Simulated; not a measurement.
# The potential across Hf₂CO₂ MXene bilayer

Hf₂CO₂ MXene bilayer between vacuum on both sides (PBE-D3(BJ), 18 × 18 k-points in the plane). The curve is the electrostatic potential energy of an electron, averaged over planes parallel to the surface; zero is the valence edge.

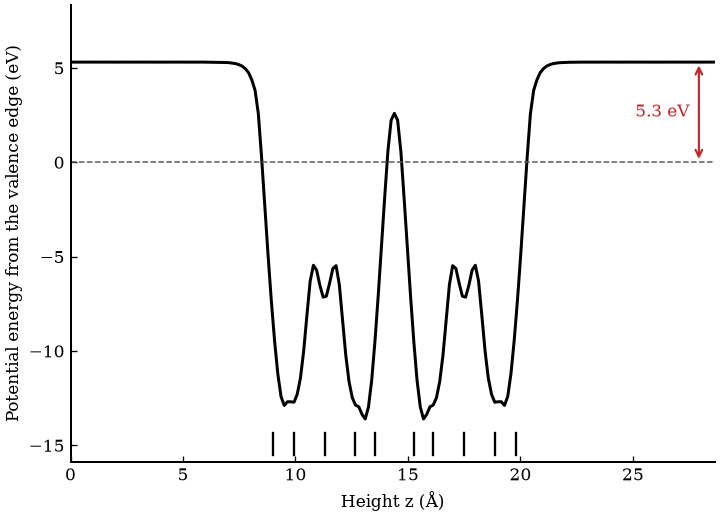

Away from the layers the potential is flat, and its height above the valence edge is the ionisation energy: 5.3 eV on both faces. The ticks at the foot mark the ten atomic layers, 10.8 Å from the first to the last. Near the atoms the curve depends on how their cores are smoothed; only its flat parts count here. PBE puts the valence edge too high as a rule, so measured ionisation energies tend to be larger. The sheet is a model: the run doesn't tell whether it can be made.

Unless a measurement is named, the values are calculated.

Cost of the run (SCF, bands and DOS, PBE-D3(BJ), Hf2CO2, 10 atoms, k-mesh 18×18×1, cutoff 420 eV): 89 s of wall time on 4 threads of Intel Xeon at 2.50GHz (Skylake/Cascade Lake), shared host.
